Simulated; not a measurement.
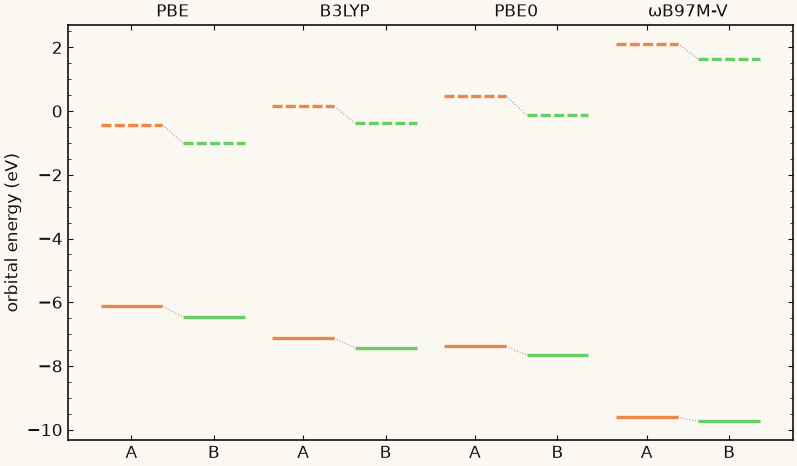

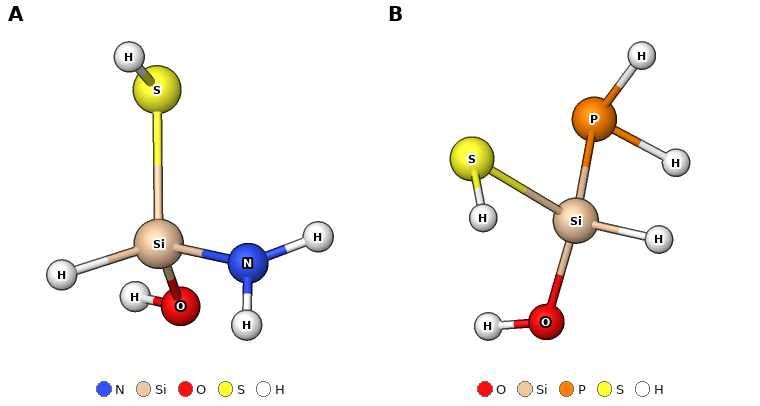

One change: A, SiNH₅SO (SMILES N[Si@H](O)S), becomes B, SiPH₅SO (SMILES O[Si@@H](P)S). NH₂ on Si is replaced by PH₂. HOMO (solid) and LUMO (dashed) computed in def2-TZVPP at PBE0-D4/def2-TZVP geometries, both minima by their frequencies, gas phase. Empty levels above zero depend strongly on the basis.

What does the change do to HOMO and LUMO?

Answer. PBE: the HOMO falls by 0.34 eV, the LUMO falls by 0.56 eV, and the separation goes from 5.68 to 5.46 eV. B3LYP: the HOMO falls by 0.29 eV, the LUMO falls by 0.54 eV, and the separation goes from 7.29 to 7.04 eV. PBE0: the HOMO falls by 0.26 eV, the LUMO falls by 0.60 eV, and the separation goes from 7.86 to 7.53 eV. ωB97M-V: the HOMO falls by 0.13 eV, the LUMO falls by 0.48 eV, and the separation goes from 11.73 to 11.38 eV.

Do the functionals agree on the effect?

Answer. They agree on the direction for both levels; the HOMO shift lies between −0.34 and −0.13 eV and the LUMO shift between −0.60 and −0.48 eV, while the separations themselves differ by up to 6.0 eV between functionals.
